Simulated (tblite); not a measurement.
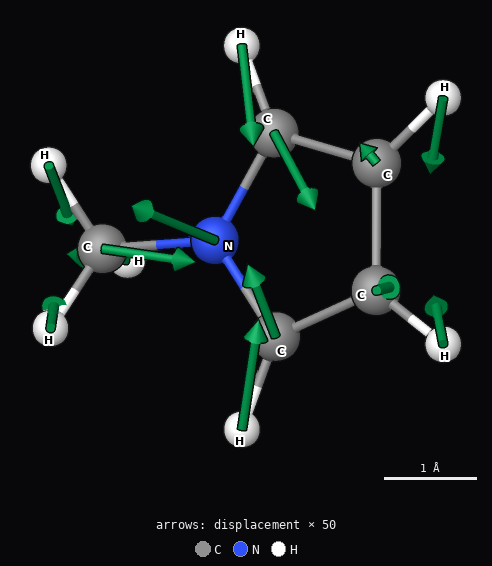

A relaxation of C5H7N. The starting structure is drawn; green arrows show the displacements, magnified 50 times. The two geometries are superimposed by the best rigid fit.

Style: ball-and-stick. Shown at a tilt.

These are results of GFN2-xTB geometry optimisation, gas phase (tblite 0.8.0), not measurements. 

> What did the optimiser do to the structure, and how much energy did it gain?

Over 21 geometry steps the energy falls by 1.39 kcal/mol. The N atom moves most after the best rigid fit: 0.030 Å. By element the largest moves are N 0.030 Å, H 0.026 Å, C 0.025 Å. Among the contacts that change: C–N 1.459 → 1.435 Å, C–C 1.392 → 1.368 Å, C–H 1.089 → 1.072 Å, C–N 1.368 → 1.358 Å. Bond angles that change, for instance: N–C–H 107.8° → 111.2°, H–C–H 111.0° → 108.5°. Cost: 0.08 s on 1 thread of AMD EPYC 7B13, with other jobs on the host.
